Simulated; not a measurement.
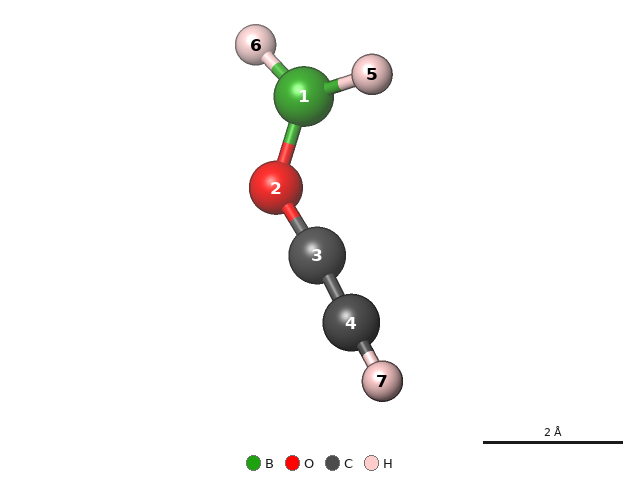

Orthographic view. Depth is shown by fading: the farther an atom, the more it takes the colour of the background. The geometry was computed by an optimisation with PBE-D4/def2-SVP. No frequency run is at hand to confirm it as a minimum.

Give the geometry as a Z-matrix, atoms in numerical order, with these reference atoms: 2 to 1; 3 to 2, 1; 4 to 3, 1, 2; 5 to 1, 2, 3; 6 to 1, 5, 2; 7 to 4, 1, 6.

```
B  
O    1   1.380
C    2   1.308   1   125.4
C    3   1.220   1   156.2   2   180.0
H    1   1.214   2   119.5   3     0.0
H    1   1.211   5   125.7   2   180.0
H    4   1.079   1   163.3   6   180.0
```

Cost: the calculation behind this (7 atoms in its input) took 6.5 s of wall time on 2 threads of Intel Xeon Platinum 8259CL. The host was shared with other jobs. The program was a development build.
